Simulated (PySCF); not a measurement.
## Electronic structure of C8H10O2OsSi (SMILES C[c-]12->[Os+]345([SiH3])(<-[C-]#[O+])(<-[C-]#[O+])<-[cH]([cH]->3[cH]->41)[cH]->52) in real space

```yaml
atoms:
  - { symbol: Os, position_ang: [-0.2491, 0.1327, -0.6435] }
  - { symbol: C, position_ang: [0.6107, 0.6268, 1.4361] }
  - { symbol: C, position_ang: [1.7871, 1.5050, 1.7067] }
  - { symbol: C, position_ang: [-0.7555, 1.0236, 1.4063] }
  - { symbol: C, position_ang: [-1.5690, -0.1415, 1.2012] }
  - { symbol: C, position_ang: [-0.7001, -1.2640, 1.1097] }
  - { symbol: C, position_ang: [0.6421, -0.7985, 1.2379] }
  - { symbol: H, position_ang: [2.6808, 1.1524, 1.1739] }
  - { symbol: H, position_ang: [2.0188, 1.5107, 2.7840] }
  - { symbol: H, position_ang: [1.5889, 2.5397, 1.3960] }
  - { symbol: H, position_ang: [-1.1201, 2.0418, 1.5349] }
  - { symbol: H, position_ang: [-2.6558, -0.1690, 1.1511] }
  - { symbol: H, position_ang: [-1.0069, -2.2987, 0.9616] }
  - { symbol: H, position_ang: [1.5364, -1.4198, 1.2270] }
  - { symbol: C, position_ang: [1.2459, 0.4616, -1.7229] }
  - { symbol: O, position_ang: [2.1999, 0.6600, -2.3361] }
  - { symbol: C, position_ang: [-1.3336, 1.1321, -1.8029] }
  - { symbol: O, position_ang: [-2.0213, 1.7632, -2.4760] }
  - { symbol: Si, position_ang: [-0.6850, -1.7701, -2.0860] }
  - { symbol: H, position_ang: [-2.0602, -2.3329, -1.8539] }
  - { symbol: H, position_ang: [0.2695, -2.8979, -1.8032] }
  - { symbol: H, position_ang: [-0.5876, -1.5023, -3.5586] }
```

Geometry: PBE0-D3(BJ)/def2-SVP; core potentials replace the inner electrons of Os.

Computed with CAM-B3LYP/def2-SVPD, SCF density, gas phase, scalar-relativistic core potentials on the heavy atoms in PySCF.

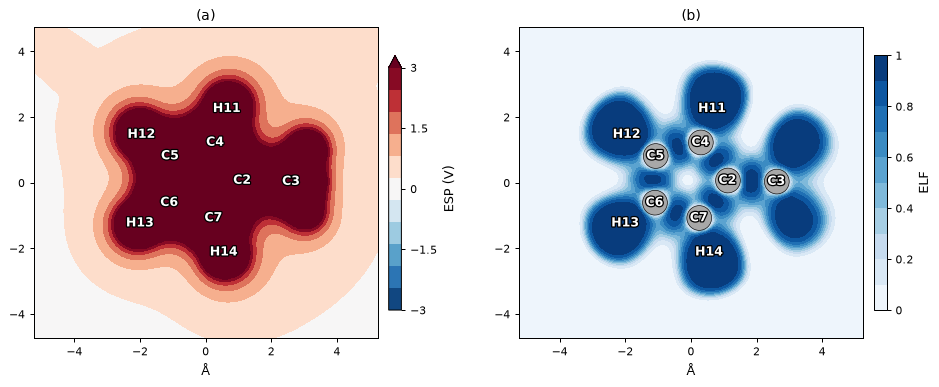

Figure 1. (a) molecular electrostatic potential; (b) electron localisation function on the plane of atoms C5, C6 and H13. Grey discs cover the atomic cores in the ELF map.

### What does the map show?

- The section cuts through C and H sites.
- C–C (1.42 Å): the ELF peaks at about 0.95 between the atoms; a covalent bond.
- C–H (1.09 Å): the ELF climbs to about 1 towards the hydrogen, as it does in any bond to H (a covalent bond by its length).
- C–C (1.49 Å): the ELF peaks at about 0.95 between the atoms, as expected for localised, covalent bonding.
- The potential has no marked negative region in this plane.

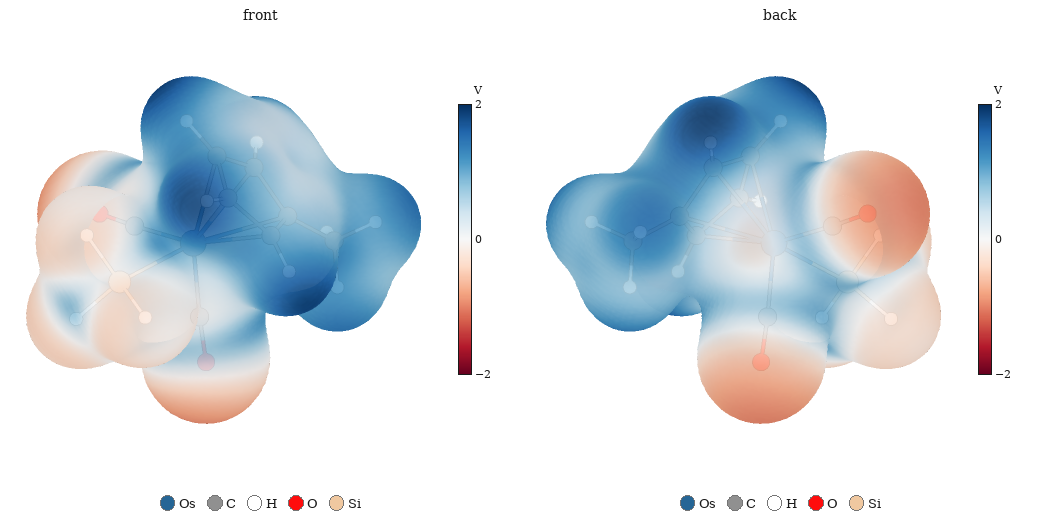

Figure 2. The molecular electrostatic potential painted on the density surface at 0.004 e/bohr³, seen from the front and from behind; red is negative and blue positive.

### Which sites attract a positive test charge, and which a negative one?

A positive charge is drawn to the negative regions and a negative charge to the positive ones. The most negative region (about −1.0 V, or −23 kcal/mol for a unit charge) lies over O16 and O18, the most positive (about +1.9 V, or +44 kcal/mol for a unit charge) over H11, H12, H13 and H14.

### How polar is the molecule by this calculation?

Its dipole moment is 5.14 D.

Timing: the TDDFT CAM-B3LYP/def2-SVPD run behind this (22 atoms in its input) took 3.2 min of wall time on 2 threads of AMD EPYC 7R43, with a peak memory of 2.9 GiB. The host was shared with other jobs, which can slow a run.
